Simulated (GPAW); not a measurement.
# Sc K-edge XANES of Sc3TlB (Pm-3m), part 2 of 3

What does one-electron theory with a core hole give for the Sc K edge of Sc3TlB (Pm-3m)?

GPAW 26.7.0; X-ray absorption from dipole matrix elements to empty bands, plane-wave PAW LDA.

So far. Step 2 (Ground state of the crystal): The mesh shows no gap, so the system is treated as a metal and the core electron is put at the Fermi level (neutral cell). Step 3 (Spectrum without a core hole, Sc atom 2): Main maxima below 30 eV (height): 2.3 eV (0.60), 6.0 eV (0.60), 9.3 eV (1.75), 12.2 eV (1.41) and 15.8 eV (1.64). A K edge sees empty p states. The weak features of the first eV are p character mixed into the empty d bands; the main 4p edge lies above them.

**5. Spectrum with XCH, Sc atom 2**

The holes are 6.4 Å apart. In GPAW the data set carries the hole's charge, so charge=0 means a charged cell and charge=-1 a neutral one. The excited electron is kept in the cell, where it fills the lowest empty states and screens the hole. After the field has converged, empty bands are computed with the density fixed and the dipole matrix elements are summed.

xas.py reads:

```python
import numpy as np
from ase import Atoms
from ase.parallel import parprint, paropen
from gpaw import GPAW, PW, FermiDirac, Mixer, MixerDif, setup_paths
from gpaw.test import gen
setup_paths.insert(0, '.')
gen('Sc', name='fch1s', xcname='LDA', corehole=(1, 0, 1), write_xml=True)
from gpaw.mpi import world
world.barrier()

atoms = Atoms('Tl2Sc6B2',
    cell=[[4.52, 0, 4.52],
     [0, 4.52, 4.52],
     [0, -4.52, 4.52]],
    scaled_positions=[[0, 0, 0],
     [0, 0.5, 0.5],
     [0.5, 0, 0.5],
     [0.5, 0.5, 0],
     [0.5, 0, 0],
     [0.5, 0.5, 0.5],
     [0, 0.5, 0],
     [0, 0, 0.5],
     [0.5, 0.25, 0.75],
     [0.5, 0.75, 0.25]],
    pbc=True)
atoms.calc = calc = GPAW(legacy_gpaw=True, mode=PW(430, force_complex_dtype=True), xc='LDA', setups={2: 'fch1s'},
    kpts={'size': (5, 5, 5), 'gamma': True}, occupations=FermiDirac(0.1),
    charge=-1, mixer=Mixer(0.1, 5, 50), maxiter=150,
    convergence={'density': 0.0001, 'eigenstates': 1e-6}, txt='scf.txt')
energy = atoms.get_potential_energy() + calc.get_reference_energy()
ef = calc.get_fermi_level()
out = dict(energy=energy, fermi=ef, forces=atoms.get_forces().tolist())
parprint(f'all-electron energy {energy:.4f} eV, Fermi level {ef:.4f} eV')
ev = np.array([[calc.get_eigenvalues(k, s) for k in range(len(calc.get_ibz_k_points()))] for s in range(calc.get_number_of_spins())])
out['homo'], out['lumo'], out['counts'] = ev[ev < ef].max(), ev[ev > ef].min(), sorted(set((ev < ef).sum((0, 2)).tolist()))
out['filled'] = (ev[:, 0] < ef).sum(1).tolist()

from ase.units import Ha
from gpaw.xas import dipole_matrix_elements
nb = int(calc.get_number_of_electrons() / 2) + 143
top, nb = nb, nb + 8 + nb // 12
nscf = calc.fixed_density(kpts={'size': (5, 5, 5), 'gamma': True}, nbands=nb,
    convergence={'bands': top, 'eigenstates': 5e-3}, maxiter=60, txt='nscf.txt')
cell = atoms.cell.array
ops = [cell.T @ U.T @ np.linalg.inv(cell.T) for U in nscf.wfs.kd.symmetry.op_scc]
E = np.arange(-6, 34, 0.1)
fwhm = np.interp(E, [4, 25], [0.9, 3.5])
Y, X, zero, highest = 0, 0, 1e9, 1e9
for spin in range(nscf.get_number_of_spins()):
    wfs = nscf.wfs
    mine = wfs.bd.get_slice()  # this rank's bands
    A = dipole_matrix_elements(wfs.setups[2])
    eps = np.zeros((wfs.kd.nibzkpts, nb))
    d = np.zeros((3, A.shape[1], wfs.kd.nibzkpts, nb), complex)
    for kpt in wfs.kpt_u:
        if kpt.s == spin and 2 in kpt.P_ani:
            eps[kpt.k, mine] = kpt.eps_n * Ha
            d[:, :, kpt.k, mine] = (kpt.weight * wfs.nspins / 2) ** 0.5 * np.inner(A, kpt.P_ani[2])
    world.sum(eps)
    world.sum(d)
    T = np.einsum('amkn,bmkn->abkn', d, d.conj()).real
    T = sum(np.einsum('ai,ijkn,bj->abkn', R, T, R) for R in ops) / len(ops)
    empty = eps > ef
    zero, highest = min(zero, eps[empty].min()), min(highest, eps[:, top - 1].min())
    lines = [(eps, T, empty)] if spin == 0 else lines + [(eps, T, empty)]
for eps, T, empty in lines:
    f = np.einsum('aakn->akn', T).reshape(3, -1)
    x = eps.ravel() - zero
    w = np.interp(x, E, fwhm) / 2.35482
    g = np.exp(-0.5 * ((E[:, None] - x) / w) ** 2) / (w * (2 * np.pi) ** 0.5)
    Y = Y + (f * empty.ravel()) @ g.T
    X = X + (f * ~empty.ravel()) @ g.T
out.update(E=E.round(2).tolist(), xas=Y.tolist(), xes=X.tolist(), zero=zero, valid=highest - zero, nk=len(eps), nb=nb)
for i in range(0, len(E), 10):
    parprint(f'{E[i]:7.2f}', *(f'{v:10.3e}' for v in Y[:, i]))
import json
with paropen('out.json', 'w') as f:
    json.dump(out, f)
```

The run is started by

```bash
> OMP_NUM_THREADS=1 mpirun -n 4 gpaw python xas.py
```

Numbers of over 12 decimals in the logs are rounded to 6 here.

The program printed:

```text
Input parameters:
  charge: -1
  convergence: {density: 0.0001,
                eigenstates: 1e-06}
  kpts: {gamma: True,
         size: (5, 5, 5)}
  maxiter: 150
  mixer: {backend: pulay,
          beta: 0.1,
          method: separate,
          nmaxold: 5,
          weight: 50}
  mode: {ecut: 430.0,
         force_complex_dtype: True,
         name: pw}
  occupations: {fixmagmom: False,
                name: fermi-dirac,
                width: 0.1}
  setups: {2: fch1s}

Initialize ...

[... PAW data sets ...]

Reference energy: -1220765.130068  # eV

Spin-paired calculation

[... convergence settings ...]
Symmetries present (total): 8
  [... symmetry matrices ...]

125 k-points: 5 x 5 x 5 Monkhorst-Pack grid
27 k-points in the irreducible part of the Brillouin zone
       k-points in crystal coordinates                weights
   0:     0.00000000    0.00000000    0.00000000          1/125
   1:     0.20000000   -0.20000000    0.20000000          2/125
   2:     0.20000000    0.00000000    0.00000000          4/125
   3:     0.20000000    0.00000000    0.20000000          4/125
   4:     0.20000000    0.20000000   -0.20000000          2/125
   5:     0.20000000    0.20000000    0.00000000          4/125
   6:     0.20000000    0.20000000    0.20000000          2/125
   7:     0.40000000   -0.40000000    0.00000000          8/125
   8:     0.40000000   -0.40000000    0.40000000          2/125
   9:     0.40000000   -0.20000000   -0.20000000          8/125
          ...
  26:     0.40000000    0.40000000    0.40000000          2/125

Wave functions: Plane wave expansion
  Cutoff energy: 430.000 eV
  Number of coefficients (min, max): 3715, 3759
  Pulay-stress correction: 0.000000 eV/Ang^3 (de/decut=0.000000)
  Using FFTW library
  Wavefunction extrapolation:
    Improved wavefunction reuse through dual PAW basis

Occupation numbers: Fermi-Dirac:
  width: 0.1000  # eV

Eigensolver
   Davidson(niter=2)

Densities:
  Coarse grid: 32*32*32 grid
  Fine grid: 64*64*64 grid
  Total Charge: 0.000000

Density mixing:
  Method: separate
  Backend: pulay
  Linear mixing parameter: 0.1
  old densities: 5
  Width of damping distribution: 1.1
  Damping of long wavelength oscillations: 50

[... Hamiltonian set-up ...]
Number of atoms: 10
Number of atomic orbitals: 104
Number of bands in calculation: 64
Number of valence electrons: 99
Bands to converge: occupied

... initialized

Initializing position-dependent things.

Density initialized from atomic densities
Creating initial wave functions:
  64 bands from LCAO basis set

               B
              Sc
            B  Sc

        Tl
          ScSc
              Sc

       Sc
        Tl

Atomic positions and initial magnetic moments

Positions:
   0 Tl     0.000000    0.000000    0.000000    ( 0.0000,  0.0000,  0.0000)
   1 Tl     0.000000    0.000000    4.520000    ( 0.0000,  0.0000,  0.0000)
   2 Sc     2.260000   -2.260000    4.520000    ( 0.0000,  0.0000,  0.0000)
   3 Sc     2.260000    2.260000    4.520000    ( 0.0000,  0.0000,  0.0000)
   4 Sc     2.260000    0.000000    2.260000    ( 0.0000,  0.0000,  0.0000)
   5 Sc     2.260000    0.000000    6.780000    ( 0.0000,  0.0000,  0.0000)
   6 Sc     0.000000    2.260000    2.260000    ( 0.0000,  0.0000,  0.0000)
   7 Sc     0.000000   -2.260000    2.260000    ( 0.0000,  0.0000,  0.0000)
   8 B      2.260000   -2.260000    6.780000    ( 0.0000,  0.0000,  0.0000)
   9 B      2.260000    2.260000    6.780000    ( 0.0000,  0.0000,  0.0000)

Unit cell:
           periodic     x           y           z      points  spacing
  1. axis:    yes    4.520000    0.000000    4.520000    32     0.1412
  2. axis:    yes    0.000000    4.520000    4.520000    32     0.1631
  3. axis:    yes    0.000000   -4.520000    4.520000    32     0.1631

  Lengths:   6.392245   6.392245   6.392245
  Angles:   90.000000  60.000000  60.000000

Effective grid spacing dv^(1/3) = 0.1780

iter:   1  -103.358131
iter:   2   -77.822602   +0.27  -0.83
iter:   3   -72.936430   -0.08  -1.15
iter:   4   -73.500113   +0.26  -1.24
iter:   5   -69.411922   -0.26  -1.20
iter:   6   -71.657747   -0.48  -1.57
iter:   7   -70.344770   -0.92  -1.51
iter:   8   -69.434342   -0.97  -1.59
iter:   9   -69.394630   -1.59  -1.80
iter:  10   -69.653900   -1.23  -1.95
iter:  11   -69.349192   -1.74  -1.81
iter:  12   -69.404258   -2.17  -2.39
iter:  13   -69.370533   -2.29  -2.16
iter:  14   -69.355930c  -2.11  -2.44
iter:  15   -69.351866c  -2.82  -2.80
iter:  16   -69.350853c  -3.36  -3.10
iter:  17   -69.351068c  -3.57  -3.24
iter:  18   -69.351973c  -3.46  -3.32
iter:  19   -69.351466c  -4.02  -3.40
iter:  20   -69.351415c  -4.24  -3.95
iter:  21   -69.351351c  -4.35  -4.01c
iter:  22   -69.351336c  -4.53  -4.21c
iter:  23   -69.351339c  -4.67  -4.41c
iter:  24   -69.351351c  -4.80  -4.55c
iter:  25   -69.351354c  -4.90  -4.55c
iter:  26   -69.351354c  -4.99  -4.56c
iter:  27   -69.351358c  -5.08  -4.61c
[...]
iter:  37   -69.351375c  -5.85  -6.15c
iter:  38   -69.351375c  -5.92  -6.26c
iter:  39   -69.351375c  -6.00  -6.39c
iter:  40   -69.351375c  -6.07c -6.69c

Converged after 40 iterations.

Dipole moment: (-0.000000, -0.000000, -0.000000) |e|*Ang

Energy contributions relative to reference atoms: (reference = -1220765.130068)

Kinetic:        +29.480630
Potential:      -21.311644
External:        +0.000000
XC:             -78.880512
Entropy (-ST):   -0.209341
Local:           +1.464822
SIC:             +0.000000
--------------------------
Free energy:    -69.456045
Extrapolated:   -69.351375

Showing only first 2 kpts
 Kpt  Band  Eigenvalues  Occupancy
  0    47      6.84020    1.34154
  0    48      6.97872    0.67540
  0    49      6.97872    0.67540
  0    50      7.02055    0.50254

  1    47      6.45222    1.97993
  1    48      6.69557    1.79283
  1    49      7.06649    0.34982
[...]
Fermi level: 6.91137

No gap
No difference between direct/indirect transitions

Forces in eV/Ang:
  0 Tl    0.00000    0.00000    0.00000
  1 Tl    0.00000    0.00000    0.00000
  2 Sc    0.00000    0.00000    0.00000
  3 Sc    0.00000    0.00000    0.00000
  4 Sc   -0.00000   -0.00000    0.00000
  5 Sc   -0.00000    0.00000    0.00000
  6 Sc   -0.00000    0.00000    0.00000
  7 Sc    0.00000    0.00000    0.00000
  8 B     0.00000    0.00000   -1.03760
  9 B     0.00000    0.00000    1.03760
Scalar-relativistic atomic LDA calculation for Sc (Scandium, Z=21)
Core hole in 1s state (1s occupation: 1.0)
600 radial gridpoints.
|------------------------------------------------|
|------------------------------------------------|
[... the atom generator's iteration count ...]

Energy contributions:
-------------------------
Kinetic:     +599.923904
XC:           -31.351934
Potential:  -1165.237108
-------------------------
Total:       -596.665138

state      eigenvalue         ekin         rmax
-----------------------------------------------
1s^1.0 :  -170.075968   218.559873        0.047
2s^2.0 :   -19.622389    39.292564        0.276
2p^6.0 :   -16.820642    39.107669        0.221
3s^2.0 :    -2.695770     8.374742        0.880
3p^6.0 :    -1.901345     7.380150        0.895
3d^1.0 :    -0.610272     4.556744        0.924
4s^2.0 :    -0.439327     1.272882        2.638
4p^0.0 :    -0.291045     0.931272        3.098
-----------------------------------------------
(units: Bohr and Hartree)

Generating PAW setup
Kinetic energy of the core from tauc = 534.299129
Cutoffs:
rc(s)=2.320
rc(p)=2.420
rc(d)=2.260
rc(vbar)=2.260
rc(comp)=2.320
rc(nct)=2.420

Kinetic energy of the core states: 531.791014
Charge: 1.0
Core electrons: 9.0
Valence electrons: 11.0
Pseudo-core charge: 0.000001
Shape function alpha=1.858
Pseudo-electron charge 4.365555
state    eigenvalue         norm
--------------------------------
3s(2) :    -2.695770     0.374397
4s(2) :    -0.439327     0.979167
3p(6) :    -1.901345     0.210513
4p(0) :    -0.291045     0.976764
3d(1) :    -0.610272     0.395350
*d    :     0.389728
--------------------------------

Diagonalizing with gridspacing h=0.050

state   all-electron     PAW
-------------------------------
3s:      -2.695770    -2.696238
3p:      -1.901345    -1.902305
3d:      -0.610272    -0.610960
*f:                   -0.029235
-------------------------------
all-electron energy -1220834.4814 eV, Fermi level 6.9114 eV
[...]
31.00  1.049e-06  1.049e-06  9.493e-07
  32.00  1.009e-06  1.009e-06  8.506e-07
  33.00  9.376e-07  9.376e-07  7.796e-07
```

It took 3 min on 4 MPI ranks of Intel Xeon Platinum 8488C (Sapphire Rapids), shared host; peak memory 0.5 GiB.

The Sc K spectrum, Sc atom 2, excited-electron core hole (neutral cell) (energy from the lowest empty level; intensity scaled to a mean of 1 over the first 20 eV):

```tsv
E (eV)	intensity
-2.0	0.00
-0.5	0.02
1.0	0.31
2.5	0.61
4.0	0.33
5.5	0.55
7.0	0.57
8.5	1.60
10.0	1.45
11.5	1.29
13.0	1.21
14.5	1.40
16.0	1.47
17.5	1.23
19.0	1.14
20.5	1.09
22.0	1.17
23.5	1.25
25.0	1.32
26.5	1.53
28.0	1.83
29.5	1.93
31.0	1.86
```

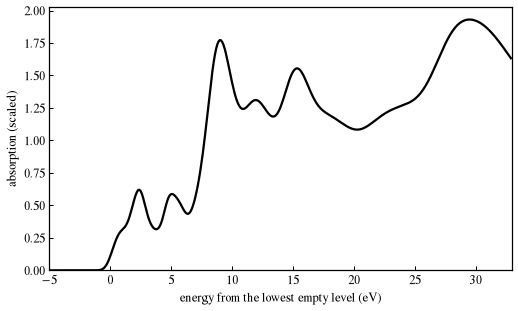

The Sc K edge, Sc atom 2, excited-electron core hole (neutral cell): main maxima at 9.0, 15.3 and 29.5 eV.

Main maxima below 30 eV (height): 2.4 eV (0.62), 5.1 eV (0.59), 9.0 eV (1.77), 12.0 eV (1.31), 15.3 eV (1.55) and 29.5 eV (1.93). 

The total-energy difference is 4492.75 eV. One term is added: -21.68 eV, since the hole is spin-paired here and a spin-polarised one costs that much less in the free atom (computed apart). The photon energy is then 4471.07 eV. The tabulated edge of the element is 4492 eV. The functional leaves an error in such absolute values: in the free atom LDA prices this hole 12.5 eV below PBE (computed apart), and PBE is itself good to a few eV.

**6. Spectrum with FCH, Sc atom 2**

The holes are 6.4 Å apart. In GPAW the data set carries the hole's charge, so charge=0 means a charged cell and charge=-1 a neutral one. The excited electron is left out and a uniform background balances the charge. After the field has converged, empty bands are computed with the density fixed and the dipole matrix elements are summed.

Changed against the first core-hole run: core hole to FCH.

Edit xas.py of step 5 so:

```diff
@@ -27,3 +27,3 @@
     kpts={'size': (5, 5, 5), 'gamma': True}, occupations=FermiDirac(0.1),
-    charge=-1, mixer=Mixer(0.1, 5, 50), maxiter=150,
+    charge=0, mixer=Mixer(0.1, 5, 50), maxiter=150,
     convergence={'density': 0.0001, 'eigenstates': 1e-6}, txt='scf.txt')
```

The program printed:

```text
Input parameters:
  convergence: {density: 0.0001,
                eigenstates: 1e-06}
  kpts: {gamma: True,
         size: (5, 5, 5)}
  maxiter: 150
  mixer: {backend: pulay,
          beta: 0.1,
          method: separate,
          nmaxold: 5,
          weight: 50}
  mode: {ecut: 430.0,
         force_complex_dtype: True,
         name: pw}
  occupations: {fixmagmom: False,
                name: fermi-dirac,
[...]
*d    :     0.389728
--------------------------------

Diagonalizing with gridspacing h=0.050

state   all-electron     PAW
-------------------------------
3s:      -2.695770    -2.696238
3p:      -1.901345    -1.902305
3d:      -0.610272    -0.610960
*f:                   -0.029235
-------------------------------
all-electron energy -1220841.2793 eV, Fermi level 6.8092 eV
[...]
32.00  1.018e-06  1.018e-06  8.608e-07
  33.00  9.508e-07  9.508e-07  7.844e-07
[key lines of the parts left out:]
Converged after 29 iterations.
Dipole moment: (-0.000000, -0.000000, -0.000000) |e|*Ang
Free energy:    -76.309443
Fermi level: 6.80921
```

Wall time 2.7 min (4 MPI ranks); peak memory 0.5 GiB; 11 min of CPU time.

```tsv
E (eV)	first run	this run
-2.0	0.00	0.00
-1.0	0.00	0.00
0.0	0.11	0.12
1.0	0.31	0.30
2.0	0.55	0.51
3.0	0.45	0.47
4.0	0.33	0.32
5.0	0.59	0.58
6.0	0.47	0.49
7.0	0.57	0.52
8.0	1.21	1.11
9.0	1.77	1.76
10.0	1.45	1.51
11.0	1.24	1.25
12.0	1.31	1.32
13.0	1.21	1.23
14.0	1.26	1.24
15.0	1.53	1.51
16.0	1.47	1.52
17.0	1.28	1.31
18.0	1.20	1.21
19.0	1.14	1.15
20.0	1.09	1.10
21.0	1.10	1.10
22.0	1.17	1.17
23.0	1.23	1.23
24.0	1.27	1.27
25.0	1.32	1.31
26.0	1.44	1.42
27.0	1.64	1.62
28.0	1.83	1.82
29.0	1.92	1.93
30.0	1.92	1.94
31.0	1.86	1.88
32.0	1.75	1.77
```

The scaled spectrum changes by 2 % r.m.s. The highest intensity below 24 eV goes from 9.0 eV (1.77) to 9.2 eV (1.78).

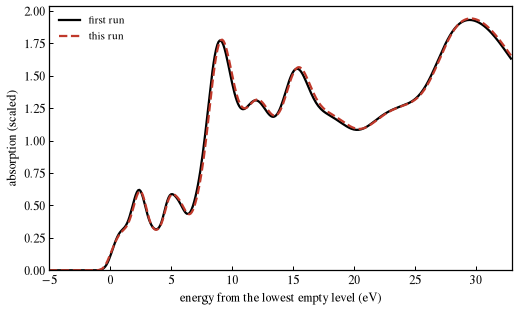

The effect of the change (core hole to FCH).

The photon energy of the zero moves by +0.04 eV.

(Part 2 of 3 ends here.)

[Banner, clock and machine lines of the logs are left out without a mark of their own.]

[Logs are printed without paths, hosts, clocks, repeated set-up lines and the standing remarks that a program may print on its own settings, such as how far it seeks lower states.]

[Hosts, paths, dates, database ids (printed as entryN), source tags and the programs' standing remarks are cut or masked in the printed files.]

[Lists of maxima count a maximum above −3 eV only where it reaches 4 % of the highest in the window and stands out from its surroundings by 2 % of it (1.5 % where it reaches 55 %); shoulders and weaker maxima are passed over, and of the rest the first, up to two pre-edge ones and the few strongest are named.]
